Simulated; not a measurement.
# SnS4: what a guessed cell relaxes into

The task: take a trial cell of SnS4 to zero force and stress.

Method: DFT PBE, scalar-relativistic, plane waves, PAW.

### Step 1. The system as given

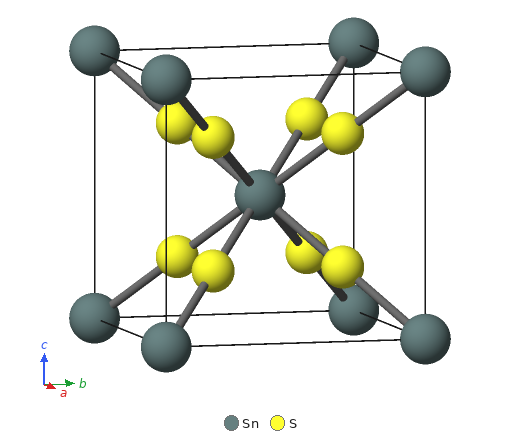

Start, viewed slightly off an axis; tin teal, sulfur yellow. Atoms on the faces are drawn again on the opposite ones. The cell drawn here is the conventional one.

As a file:

```cif
data_structure
_symmetry_space_group_name_H-M 'Im-3m'
_symmetry_Int_Tables_number 229
_cell_length_a 6.1710
_cell_length_b 6.1710
_cell_length_c 6.1710
_cell_angle_alpha 90.000
_cell_angle_beta 90.000
_cell_angle_gamma 90.000
_cell_volume 235.00
loop_
_atom_site_label
_atom_site_type_symbol
_atom_site_symmetry_multiplicity
_atom_site_Wyckoff_symbol
_atom_site_fract_x
_atom_site_fract_y
_atom_site_fract_z
_atom_site_occupancy
Sn1 Sn 2 a 0.00000 0.00000 0.00000 1
S1 S 8 c 0.25000 0.25000 0.25000 1
```

A structure generator made this guess: species swapped into a database cell of Hg4Pt (Im-3m, No. 229), with S on the Hg sites and Sn on the Pt sites. The dimensions are guesses.

### Step 2. The guess as it stands, on a coarse mesh

Input file input.yaml:

```yaml
crystal:
  lattice:
    - [-3.08550176, 3.08550176, 3.08550176]
    - [3.08550176, -3.08550176, 3.08550176]
    - [3.08550176, 3.08550176, -3.08550176]
  atoms:
    - { symbol: Sn, position: [0.0, 0.0, 0.0] }
    - { symbol: S, position: [0.5, 0.5, 0.5] }
    - { symbol: S, position: [0.5, 0.0, 0.0] }
    - { symbol: S, position: [0.0, 0.0, 0.5] }
    - { symbol: S, position: [0.0, 0.5, 0.0] }
basis:
  ecutwfc: 420
kpoints:
  mp_grid: { grid: [4, 4, 4] }
hamiltonian:
  xc: pbe
scf:
  occupations: { method: gaussian, width: 0.1 }
  lower_state_search: "off"
output:
  forces: true
  stress: true
  eigenvalues: true
```

The run is started by

```
> dft run input.yaml --threads 1 --pin off --max-ram 2560MiB --backend cpu --events-out ev --progress --plain --runs-dir out
```

The program printed:

```text
[... 31 lines left out ...]
SCF 1 converged in 6 iterations: F = -9629.008063 eV  dr2 = 1.15e-8
SCF converged after 6 iterations
Free energy (F): -9629.008063 eV
Harris-Foulkes:  -9629.008063 eV  (|F-HF|=9.68e-9)
Internal energy: -9628.980234 eV  (E = F + TS)
E sigma→0 (E₀):  -9628.994148 eV
Entropy (-TS):   -0.027829 eV (-5.566 meV/atom)
Fermi energy:    5.456524 eV
--- Per-component energies (eV) ---
  E_band       = -159.083404
  E_kinetic    = 601.071464
  E_local      = -1793.919815  (includes V_loc(G=0)·N_el)
  E_nonlocal   = 85.207725
  E_hartree    = 881.807585
  E_xc         = -763.354700
  E_vxc        = -435.848435  (∫ρ·V_xc dr)
  E_paw        = -6539.837328  (= ΣΔE_a)
  E_vpaw       = -379.213007  (= ΣTr[D̂ρ^β])
  E_aug_tail   = 0.000006  (compensation charges beyond the density's cutoff)
  E_ewald      = -2099.955170
  E_smearing   = -0.027829  (= −TS)
  E_closure    = 0.000000  (closes the sum)
  Σ components = -9629.008063   (vs F -9629.008063, Δ=0.00e0)
--- Forces (eV/Å), atoms counted from 1 ---
  atom   1  Sn     0.00000000    -0.00000000    -0.00000000
  atom   2  S      0.00000000     0.00000000     0.00000000
  atom   3  S      0.00000000    -0.00000000    -0.00000000
  atom   4  S      0.00000000    -0.00000000    -0.00000000
  atom   5  S      0.00000000    -0.00000000     0.00000000
  max |Σ_I F_I| component: 1.02e-29 eV/Å
--- Stress (GPa, compression-positive) ---
       -0.712482      -0.000000      -0.000000
        0.000000      -0.712482      -0.000000
       -0.000000      -0.000000      -0.712482
  P = ⅓ Tr σ = -0.7125 GPa (-7.125 kbar)
--- Band table (eV; the first three rows and the last of 8) ---
  k-point 0: bands = ["-16.0162", "-16.0162", "-16.0162", "-15.9521", "-15.9521", "-8.6755", "-5.7954", "-5.7954", "-5.7954", "0.0888", "0.0888", "0.0888", "1.1932", "2.2763", "2.2763", "2.2763", "5.5092", "5.5092", "5.5092", "5.9869", "7.1491", "7.1491", "9.8880", "9.8880"]
  k-point 1: bands = ["-16.0165", "-16.0131", "-16.0093", "-15.9524", "-15.9524", "-8.3523", "-6.3153", "-5.9991", "-5.8507", "-0.9688", "0.1787", "0.9680", "2.3599", "2.4348", "2.9036", "3.1382", "4.6619", "5.0337", "5.2593", "5.7315", "6.2909", "6.8111", "10.6911", "10.9004"]
  k-point 2: bands = ["-16.0168", "-16.0100", "-16.0025", "-15.9528", "-15.9527", "-7.6210", "-7.2475", "-6.1798", "-5.9040", "-1.3641", "0.2620", "2.5469", "2.6026", "2.9271", "3.4384", "3.5954", "3.7124", "4.4814", "4.5048", "6.2006", "6.3030", "6.6547", "8.3527", "11.5335"]
  k-point 7: bands = ["-16.0028", "-16.0028", "-16.0028", "-15.9536", "-15.9536", "-7.1202", "-7.1202", "-7.1202", "-4.8863", "-3.7925", "1.1293", "1.1293", "2.7489", "2.7489", "2.7489", "6.0160", "6.0160", "6.0160", "6.5809", "6.5809", "6.5809", "7.8017", "7.8017", "7.8017"]
```

Wall time 1.3 s (1 thread of Arm Neoverse V2, shared host); peak memory 0.33 GiB.

Read-out: pressure -0.7 GPa, largest force 0.00 eV/Å, gap on this mesh none (metal). The relaxation goes to the converged mesh at once.

### Step 3. Relaxation on the finer mesh

Edit input.yaml of step 2 so:

```diff
@@ -14,3 +14,3 @@
 kpoints:
-  mp_grid: { grid: [4, 4, 4] }
+  mp_grid: { grid: [8, 8, 8] }
 hamiltonian:
@@ -19,3 +19,2 @@
   occupations: { method: gaussian, width: 0.1 }
-  lower_state_search: "off"
 output:
@@ -24 +23,6 @@
   eigenvalues: true
+relax:
+  adjacent_minimum: "off"
+  f_tol: 0.01
+  max_steps: 80
+  cell: { stress_tol: 0.05 }
```

The run is started by

```
> dft run input.yaml --threads 1 --pin off --max-ram 2560MiB --backend cpu --events-out ev --progress --plain --runs-dir out
```

The program printed:

```text
Warning: RAYON_NUM_THREADS=1 ignored (pool sized by the plan → 1); use --threads N
Engine: dft, aarch64-unknown-linux-gnu
Pseudopotentials: kind: paw
Pseudopotential: Sn, paw, valence charge 14, recommended cutoff 420 eV (normal), Sn.paw
Pseudopotential: S, paw, valence charge 6, recommended cutoff 420 eV (normal), S.paw
Functional definition: PBE
  parameter kappa = 0.804
  parameter beta = 0.06672455060314922
  exchange = pbe_x(kappa = kappa, mu = beta*pi^2/3)
  correlation = pbe_c(beta = beta)
Crystal: 5 atoms, lattice volume = 117.500 Å³
Basis set: ecut = 420 eV, 2315 PW (Γ), exchange–correlation on 72×72×72 points (8 copies of the dense FFT grid, shifted against one another)
Bands: 24, of which v1, the nominal top of the filled ones, is band 19 counted from 1 (18 counted from 0)
Symmetry: 48 space group operations
Space group: Im-3m (ITA 229), of the structure as read, at distance tolerance 4.9e-5 Å
k-points: 29 of 512
Non-local potential: Sn, projectors of the file, l = 0: 2, l = 1: 2, l = 2: 2, l = 3: 2
Non-local potential: S, projectors of the file, l = 0: 2, l = 1: 2, l = 2: 2
PAW form: soft (Blöchl's): semilocal exchange-correlation on the pseudo side does not see the compensation charge
PAW one-centre angular grid: Sn, 590 points (default); XC on 64 Gauss nodes
PAW one-centre angular grid: S, 110 points (default); XC on 64 Gauss nodes
Initial density: superposition of atomic densities (neutral atoms: chi_scale 0, normalization atom), corrected by the library's trained network
Initial wavefunctions: pseudopotential atomic-orbital guess
Functional: x = pbe(κ = 0.804, μ = 0.2195149727645171), c = pbe(β = 0.06672455060314922)
SCF iter   1: F=—  HF=-9628.965837 eV  |F-HF|=—  |Δ(HF+E_count)|=         —  Δρ=2.85e-3  dr2=2.01e-2  ethr=1.77e-3  ⟨swp⟩=7.1  Hψ=3653  notcnv=0
preconditioner: auto → LDOS  [metal: Δε(μ)=0.024 eV  Ē_g=11.943 eV  σ=0.100 eV  W_gap=0.14  n_scr=18 (ndim 8)  ℏωp=21.1 eV  f_vac=0.034  D(μ)=3.51/eV (n_scr^D=18)  β→1.0]
SCF iter   2: F=—  HF=-9628.962743 eV  |F-HF|=—  |Δ(HF+E_count)|=   3.09e-3  Δρ=1.21e-3  dr2=2.31e-3  ethr=5.30e-5  ⟨swp⟩=2.1  Hψ=1331  notcnv=0  defer=1
SCF iter   3: F=—  HF=-9628.962232 eV  |F-HF|=—  |Δ(HF+E_count)|=   5.11e-4  Δρ=1.14e-4  dr2=1.80e-5  ethr=6.09e-6  ⟨swp⟩=2.1  Hψ=1028  notcnv=0  defer=3
SCF iter   4: F=—  HF=-9628.962074 eV  |F-HF|=—  |Δ(HF+E_count)|=   1.57e-4  Δρ=3.20e-5  dr2=9.42e-7  ethr=4.74e-8  ⟨swp⟩=2.0  Hψ=1240  notcnv=0  defer=3
SCF iter   5: F=—  HF=-9628.962075 eV  |F-HF|=—  |Δ(HF+E_count)|=   8.20e-7  Δρ=1.20e-5  dr2=1.89e-7  ethr=2.48e-9  ⟨swp⟩=2.0  Hψ=1202  notcnv=0  defer=3
SCF iter   6: F=-9628.962075 eV  HF=-9628.962075 eV  |F-HF|=8.02e-10  |Δ(HF+E_count)|=   1.93e-8  Δρ=2.80e-6  dr2=1.05e-8  ethr=2.63e-10  ⟨swp⟩=7.0  Hψ=2958  notcnv=0
SCF 1 converged in 6 iterations: F = -9628.962075 eV  dr2 = 1.05e-8
relax step   1: F+E_penalty+E_count = -9628.96207529 eV  Δ(F+E_penalty+E_count) = +0.000e0 eV  max|allowed force component| = 5.233e-30 eV/Å  Δτ_max = 0.0000 Å  P = -0.705 GPa  Ω = 117.500 Å³  (6 SCF iters, dr2 threshold 1.00e-7 eV, accepted)
Crystal: 5 atoms, lattice volume = 115.430 Å³
Basis set: ecut = 420 eV, 2243 PW (Γ), exchange–correlation on 72×72×72 points (8 copies of the dense FFT grid, shifted against one another)
Initial density: handed on by an earlier stage of this run
Initial wavefunctions: those handed on with the density
iter 1 solved again at ethr=1.47e-6 eV; its pass at ethr=3.10e-3 eV (dr2=5.59e-4 eV) is discarded
SCF iter   1: F=—  HF=-9628.965390 eV  |F-HF|=—  |Δ(HF+E_count)|=         —  Δρ=5.46e-4  dr2=4.96e-4  ethr=1.47e-6  ⟨swp⟩=2.8  Hψ=4327  notcnv=0
preconditioner: auto → LDOS  [metal: Δε(μ)=0.022 eV  Ē_g=7.836 eV  σ=0.100 eV  W_gap=0.13  n_scr=18 (ndim 8)  ℏωp=18.3 eV  f_vac=0.023  D(μ)=3.32/eV (n_scr^D=18)  β→1.0]
SCF iter   2: F=—  HF=-9628.965096 eV  |F-HF|=—  |Δ(HF+E_count)|=   2.94e-4  Δρ=2.54e-4  dr2=6.75e-5  ethr=1.30e-6  ⟨swp⟩=2.0  Hψ=1242  notcnv=0
SCF iter   3: F=—  HF=-9628.965083 eV  |F-HF|=—  |Δ(HF+E_count)|=   1.32e-5  Δρ=5.45e-5  dr2=4.62e-6  ethr=1.78e-7  ⟨swp⟩=2.1  Hψ=1159  notcnv=0
SCF iter   4: F=-9628.965082 eV  HF=-9628.965082 eV  |F-HF|=1.63e-7  |Δ(HF+E_count)|=   8.00e-7  Δρ=1.43e-5  dr2=2.93e-7  ethr=1.32e-9  ⟨swp⟩=7.1  Hψ=3441  notcnv=0
SCF 2 converged in 4 iterations: F = -9628.965082 eV  dr2 = 2.93e-7
relax step   2: F+E_penalty+E_count = -9628.96508161 eV  Δ(F+E_penalty+E_count) = -3.006e-3 eV  max|allowed force component| = 4.575e-30 eV/Å  Δτ_max = 0.0000 Å  P = +0.311 GPa  Ω = 115.430 Å³  energy of the carried Pulay correction = +3.496e-4 eV  (4 SCF iters, dr2 threshold 5.00e-7 eV, accepted)
Crystal: 5 atoms, lattice volume = 116.055 Å³
iter 1 solved again at ethr=2.00e-7 eV; its pass at ethr=3.10e-3 eV (dr2=7.60e-5 eV) is discarded
SCF iter   1: F=—  HF=-9628.965755 eV  |F-HF|=—  |Δ(HF+E_count)|=         —  Δρ=1.64e-4  dr2=4.37e-5  ethr=2.00e-7  ⟨swp⟩=2.5  Hψ=4087  notcnv=0
preconditioner: auto → LDOS  [metal: Δε(μ)=0.027 eV  Ē_g=7.813 eV  σ=0.100 eV  W_gap=0.15  n_scr=18 (ndim 8)  ℏωp=18.2 eV  f_vac=0.025  D(μ)=3.37/eV (n_scr^D=18)  β→1.0]
SCF iter   2: F=—  HF=-9628.965568 eV  |F-HF|=—  |Δ(HF+E_count)|=   1.87e-4  Δρ=7.86e-5  dr2=6.90e-6  ethr=1.15e-7  ⟨swp⟩=2.0  Hψ=1243  notcnv=0
SCF iter   3: F=—  HF=-9628.965566 eV  |F-HF|=—  |Δ(HF+E_count)|=   1.76e-6  Δρ=1.73e-5  dr2=4.30e-7  ethr=1.82e-8  ⟨swp⟩=2.1  Hψ=1154  notcnv=0
SCF iter   4: F=-9628.965566 eV  HF=-9628.965566 eV  |F-HF|=1.14e-8  |Δ(HF+E_count)|=   7.57e-8  Δρ=4.00e-6  dr2=2.44e-8  ethr=6.35e-10  ⟨swp⟩=6.8  Hψ=3011  notcnv=0
SCF 3 converged in 4 iterations: F = -9628.965566 eV  dr2 = 2.44e-8
relax step   3: F+E_penalty+E_count = -9628.96556566 eV  Δ(F+E_penalty+E_count) = -4.840e-4 eV  max|allowed force component| = 6.495e-30 eV/Å  Δτ_max = 0.0000 Å  P = -0.007 GPa  Ω = 116.055 Å³  energy of the carried Pulay correction = +2.433e-4 eV  (4 SCF iters, dr2 threshold 2.41e-7 eV, accepted)
Initial wavefunctions: pseudopotential atomic-orbital guess (no wavefunctions were taken with the density)
iter 1 solved again at ethr=3.82e-7 eV; its pass at ethr=3.10e-3 eV (dr2=1.45e-4 eV) is discarded
SCF iter   1: F=—  HF=-9628.965491 eV  |F-HF|=—  |Δ(HF+E_count)|=         —  Δρ=1.09e-5  dr2=5.33e-8  ethr=3.82e-7  ⟨swp⟩=3.2  Hψ=5467  notcnv=0
eigensolver tolerance schedule: the retry pair's looser diagonalisation over-reported the residual by 2723.55 of it (diagonalisation noise at 0.51 of the residual, at the tolerance the schedule requests for it); recorded, not acted on — ethr = c·dr2/N_el stays at c = 1.0e-1
preconditioner: auto → LDOS  [metal: Δε(μ)=0.025 eV  Ē_g=7.812 eV  σ=0.100 eV  W_gap=0.14  n_scr=18 (ndim 8)  ℏωp=18.2 eV  f_vac=0.025  D(μ)=3.36/eV (n_scr^D=18)  β→1.0]
SCF iter   2: F=—  HF=-9628.965315 eV  |F-HF|=—  |Δ(HF+E_count)|=   1.76e-4  Δρ=4.34e-6  dr2=2.36e-8  ethr=1.40e-10  ⟨swp⟩=3.4  Hψ=1592  notcnv=0
SCF iter   3: F=—  HF=-9628.965315 eV  |F-HF|=—  |Δ(HF+E_count)|=   9.27e-9  Δρ=9.28e-7  dr2=4.34e-10  ethr=6.20e-11  ⟨swp⟩=2.0  Hψ=1167  notcnv=0
SCF iter   4: F=—  HF=-9628.965315 eV  |F-HF|=—  |Δ(HF+E_count)|=  1.16e-10  Δρ=3.10e-7  dr2=9.09e-11  ethr=1.00e-12  ⟨swp⟩=6.6  Hψ=3192  notcnv=0
SCF iter   5: F=-9628.965315 eV  HF=-9628.965315 eV  |F-HF|=1.82e-12  |Δ(HF+E_count)|=  3.82e-11  Δρ=6.64e-8  dr2=4.03e-12  ethr=1.00e-12  ⟨swp⟩=4.9  Hψ=2447  notcnv=0
SCF 4 converged in 5 iterations: F = -9628.965315 eV  dr2 = 4.03e-12
relax step   4: F+E_penalty+E_count = -9628.96531499 eV  Δ(F+E_penalty+E_count) = +2.507e-4 eV  max|allowed force component| = 6.416e-30 eV/Å  Δτ_max = 0.0000 Å  P = -0.007 GPa  Ω = 116.055 Å³  stress off target by 6.87e-3 GPa  SCF on the basis re-selected at this cell (its energy is not comparable with the rows above)  (5 SCF iters)
basis re-selected at this cell: Δ(F+E_penalty+E_count) = +2.507e-4 eV, ΔP = +0.000 GPa vs the last step (what re-selecting the basis moved, of the pressure what is left beyond the Pulay correction that the steps carried, after the strain that the cell walked since its last selection, with what the two solves' SCF thresholds leave and, on support functions, any second-order correction that the steps lacked; it is no measure of the basis error at this ecutwfc). This SCF's stress stands 6.87e-3 GPa from its target on what of the cell is left free (relax.cell.stress_tol is 5.00e-2 GPa) and its largest allowed force component is 6.42e-30 eV/Å (relax.f_tol is 1.00e-2 eV/Å): within both
SCF converged after 5 iterations
Free energy (F): -9628.965315 eV
Harris-Foulkes:  -9628.965315 eV  (|F-HF|=1.82e-12)
Internal energy: -9628.948496 eV  (E = F + TS)
E sigma→0 (E₀):  -9628.956905 eV
Entropy (-TS):   -0.016819 eV (-3.364 meV/atom)
Fermi energy:    5.736652 eV
--- Per-component energies (eV) ---
  E_band       = -154.753237
  E_kinetic    = 601.840680
  E_local      = -1781.425431  (includes V_loc(G=0)·N_el)
  E_nonlocal   = 85.317112
  E_hartree    = 877.593657
  E_xc         = -763.714784
  E_vxc        = -436.342407  (∫ρ·V_xc dr)
  E_paw        = -6539.928168  (= ΣΔE_a)
  E_vpaw       = -379.330565  (= ΣTr[D̂ρ^β])
  E_aug_tail   = 0.000006  (compensation charges beyond the density's cutoff)
  E_ewald      = -2108.631567
  E_smearing   = -0.016819  (= −TS)
  E_closure    = 0.000000  (closes the sum)
  Σ components = -9628.965315   (vs F -9628.965315, Δ=0.00e0)
--- Forces (eV/Å), atoms counted from 1 ---
  atom   1  Sn     0.00000000    -0.00000000    -0.00000000
  atom   2  S      0.00000000     0.00000000     0.00000000
  atom   3  S      0.00000000    -0.00000000    -0.00000000
  atom   4  S      0.00000000    -0.00000000    -0.00000000
  atom   5  S      0.00000000    -0.00000000     0.00000000
  max |Σ_I F_I| component: 1.20e-29 eV/Å
--- Stress (GPa, compression-positive) ---
       -0.006870       0.000000       0.000000
        0.000000      -0.006870       0.000000
        0.000000      -0.000000      -0.006870
  P = ⅓ Tr σ = -0.0069 GPa (-0.069 kbar)
--- Band table (eV; the first three rows and the last of 29) ---
  k-point 0: bands = ["-15.9070", "-15.9070", "-15.9070", "-15.8382", "-15.8382", "-8.6163", "-5.6577", "-5.6577", "-5.6577", "0.1492", "0.1492", "0.1492", "1.3468", "2.3811", "2.3811", "2.3811", "5.6668", "5.6668", "5.6668", "6.1380", "7.3461", "7.3461", "9.9911", "9.9911"]
  k-point 1: bands = ["-15.9071", "-15.9060", "-15.9049", "-15.8383", "-15.8383", "-8.5327", "-5.8020", "-5.7236", "-5.6748", "-0.3397", "0.1762", "0.3897", "2.1063", "2.4005", "2.4149", "2.5461", "5.4096", "5.4673", "5.7209", "5.9672", "7.1085", "7.2398", "10.2090", "10.2719"]
  k-point 2: bands = ["-15.9073", "-15.9037", "-15.8998", "-15.8386", "-15.8385", "-8.2873", "-6.1969", "-5.8720", "-5.7154", "-0.8760", "0.2396", "1.0476", "2.4672", "2.5409", "3.0198", "3.2825", "4.8008", "5.1746", "5.4011", "5.8933", "6.4696", "6.9990", "10.8063", "11.0258"]
  k-point 28: bands = ["-15.8929", "-15.8929", "-15.8929", "-15.8398", "-15.8398", "-7.0220", "-7.0220", "-7.0220", "-4.7258", "-3.7513", "1.2141", "1.2141", "2.8585", "2.8585", "2.8585", "6.1814", "6.1814", "6.1814", "6.7644", "6.7644", "6.7644", "7.9420", "7.9420", "7.9420"]
--- Relaxed structure (3 steps of the walk, 3 accepted, 1 SCFs on fresh bases) ---
  F+E_penalty+E_count = -9628.96531499 eV   max|allowed force component| = 6.416e-30 eV/Å   (the final SCF, on the basis selected at the relaxed cell)
  cell:  # Å, volume = 116.0554 Å³
    - [-3.072805830254063, 3.072805830254063, 3.072805830254063]
    - [3.072805830254063, -3.072805830254063, 3.072805830254063]
    - [3.072805830254063, 3.072805830254063, -3.072805830254063]
  atoms:
    - { symbol: Sn, position: [1.4304284356929464e-36, -2.66579844832384e-36, -8.452531665318026e-37] }
    - { symbol: S, position: [0.5, 0.5, 0.5] }
    - { symbol: S, position: [0.5, 0.0, 0.0] }
    - { symbol: S, position: [0.0, 0.0, 0.5] }
    - { symbol: S, position: [0.0, 0.5, 0.0] }
```

It took 16 s on 1 thread of Arm Neoverse V2, shared host; peak memory 0.39 GiB.

Relaxation path:

```
step  E - E(step 1) (eV/cell)  largest force component (eV/Å)  pressure (GPa)  volume (Å³)
   1                   0.0000                          0.0000           -0.70       117.50
   2                  -0.0030                          0.0000            0.31       115.43
   3                  -0.0035                          0.0000           -0.01       116.06
   4                  -0.0032                          0.0000           -0.01       116.06
```

Step 1 is the start. Step 4 repeats the geometry before it on a plane-wave basis chosen anew for that cell, so its energy need not be comparable with the rows above.

Lengths and angles in the start's conventional setting:

|  | before | after | change |
| --- | --- | --- | --- |
| a (Å) | 6.171 | 6.146 | -0.4 % |
| b (Å) | 6.171 | 6.146 | -0.4 % |
| c (Å) | 6.171 | 6.146 | -0.4 % |
| volume (Å³/atom) | 23.50 | 23.21 | -1.2 % |
| shortest distance (Å) | 2.672 | 2.661 | -0.4 % |
| space group (0.01 Å) | Im-3m | Im-3m | same |

The run keeps the 48 symmetry operations of the start, so it could not have lowered the symmetry.

(Continued in part 2 of 2.)
